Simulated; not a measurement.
The Pu⁴⁰⁺ ion in the configuration [Kr] 4d10 4f7 6s1 (high spin). The calculation used the in-house radial solver at this level: scalar-relativistic Kohn-Sham, PBE, spin-polarised, spherical densities, point nucleus.

```
Z 94
configuration [Kr] 4d10 4f7 6s1
relativity scalar-relativistic
functional pbe,pbe
spin polarised
nucleus point
c 137.035999084
```

Wanted: the radial spin density.

The curve integrates to 8 unpaired electrons, held by 4f (+7) and 6s (+1). Its largest value, 27.0 electrons/bohr, lies near r = 0.25 bohr. Regions of the opposite sign are negligible.

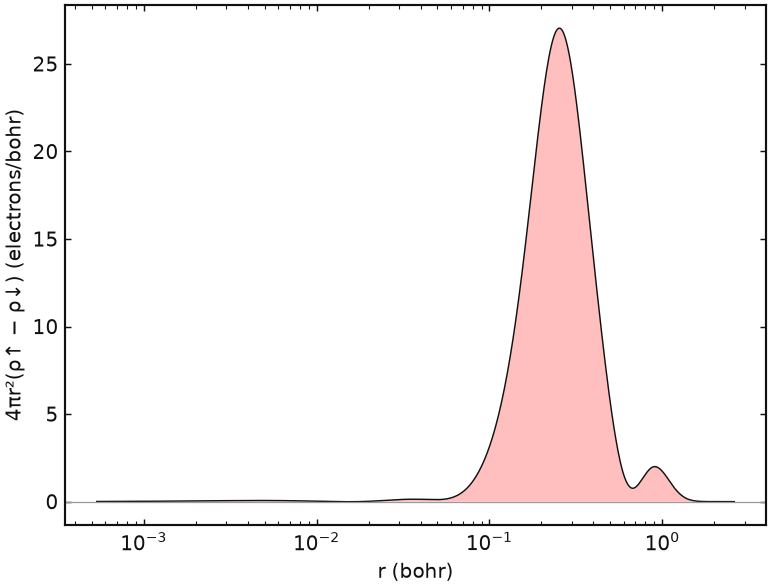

Cost: the run behind this needed 0.23 s of wall time on one thread (processor not recorded).
